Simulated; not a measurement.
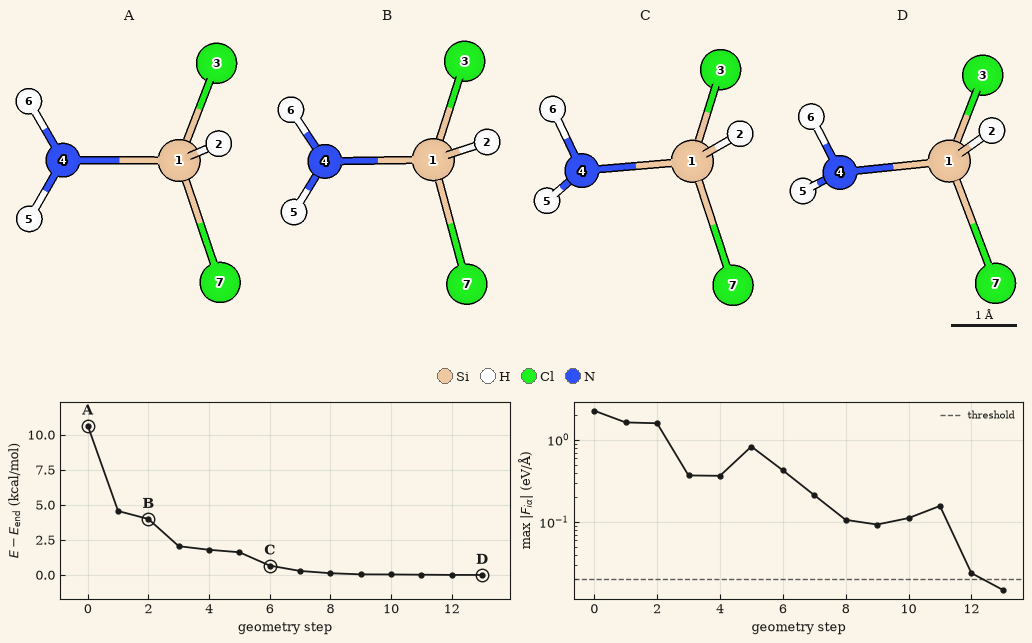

Frames of a relaxation of SiNH3Cl2, marked on the history of the run. Style: ball-and-stick. Shown at a tilt.

The run prepares the start of a later molecular dynamics calculation, from a guessed geometry.

These are results of RKS PBE/STO-3G, not measurements. Settings: no spin polarisation; force threshold 0.02 eV/Å; at most 40 steps.

What happens along the run?

Answer. Over 13 geometry steps the energy falls by 10.7 kcal/mol. Largest force component: 2.3 eV/Å at the start, 0.015 eV/Å at the end. The atom that moves furthest after the best rigid fit is H5 (0.89 Å). By element the largest moves are H 0.89 Å, Cl 0.27 Å, N 0.26 Å, Si 0.07 Å. Near-neighbour distances that change, for instance: Si1–N4 1.819 → 1.740 Å, Si1–Cl7 2.128 → 2.107 Å, N4–H5 1.060 → 1.052 Å. Among the angles between lasting bonds that change: H5–N4–H6 120.0° → 107.0°, Si1–N4–H6 120.0° → 113.4°, Cl3–Si1–N4 109.5° → 115.8°. From step 0 to 2: H5 moves most (0.34 Å), energy −6.66 kcal/mol. From step 2 to 6: H6 moves most (0.45 Å), energy −3.32 kcal/mol. From step 6 to 13: H6 moves most (0.25 Å), energy −0.67 kcal/mol.

Limits of the set-up: STO-3G is a minimal basis, so the numbers are rough.

Run time: the PBE/STO-3G relaxation behind this (7 atoms in its input) took 31 s on one thread of AMD EPYC 7R43 (Zen 3), with a peak memory of 0.13 GiB. The command was `dft run input.yaml --threads 1 --pin off --max-ram 2048MiB --backend cpu --events-out ev --progress --plain --runs-dir out`. The host was shared, and the program was a development build.
